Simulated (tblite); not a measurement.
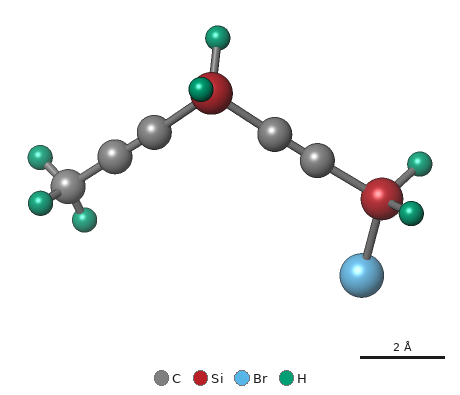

Starting structure of C$_{5}$H$_{7}$BrSi$_{2}$. Style: ball-and-stick. Shown at a tilt.

Method: tblite 0.8.0, GFN2-xTB geometry optimisation, gas phase.

```xyz
15

C    -3.4563   -1.5572   -0.3001
C    -2.4863   -0.4623   -0.2791
C    -1.6680    0.4496   -0.2430
Si   -0.4944    1.8513   -0.2295
C     1.1678    1.0908   -0.1752
C     2.2793    0.5948   -0.1784
Si    3.9607   -0.1139   -0.1707
Br    3.8176   -2.3614   -0.1926
H    -4.0095   -1.5444    0.6828
H    -4.2513   -1.3923   -1.0672
H    -2.9280   -2.5035   -0.4726
H    -0.7319    2.6755    0.9810
H    -0.6111    2.6340   -1.4643
H     4.6712    0.2604   -1.4222
H     4.7359    0.3869    1.0034
```

Q: Predict the outcome.

A: The energy falls by 3.83 kcal/mol in 85 geometry steps. Br8 moves most after the best rigid fit: 0.28 Å. By element the largest moves are Br 0.28 Å, H 0.23 Å, C 0.12 Å, Si 0.09 Å. Some distances before and after: C1–H9 1.128 → 1.090 Å, Si7–H14 1.487 → 1.456 Å, Si4–C5 1.829 → 1.859 Å, C1–H10 1.117 → 1.090 Å. Bond angles that change, for instance: Br8–Si7–H15 112.0° → 105.4°, H14–Si7–H15 109.2° → 114.5°, H9–C1–H10 104.3° → 109.0°.

History of the run:

```tsv
step	E − E(0), kcal/mol
0	0.00
1	0.62
2	-2.53
3	-2.86
4	-2.95
5	-3.23
6	-3.34
7	-3.50
8	-3.55
9	-3.59
10	-3.62
14	-3.69
18	-3.72
22	-3.73
26	-3.75
30	-3.76
34	-3.77
38	-3.77
42	-3.78
46	-3.78
49	-3.78
53	-3.79
57	-3.79
61	-3.79
65	-3.79
69	-3.81
73	-3.82
77	-3.82
81	-3.82
85	-3.83
```

The structure at the end:

```xyz
15

C    -3.3517   -1.5777   -0.2772
C    -2.4589   -0.4428   -0.2712
C    -1.7138    0.5047   -0.2698
Si   -0.5458    1.9274   -0.2377
C     1.1591    1.1873   -0.2373
C     2.2631    0.6909   -0.2274
Si    3.9145   -0.1162   -0.1963
Br    3.5432   -2.3200   -0.1449
H    -3.8767   -1.6447    0.6757
H    -4.0831   -1.4738   -1.0786
H    -2.7826   -2.4940   -0.4336
H    -0.7002    2.7028    1.0000
H    -0.6811    2.7560   -1.4422
H     4.6697    0.1257   -1.4177
H     4.6400    0.1825    1.0305
```

The end point in the same view:

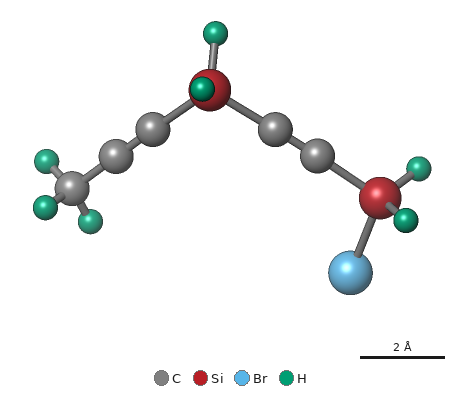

The GFN2-xTB geometry optimisation behind this (15 atoms in its input) needed 1.3 s of wall time on one thread of Arm Neoverse N1, with a peak memory of 0.18 GiB. The host was shared, so the time is rough.
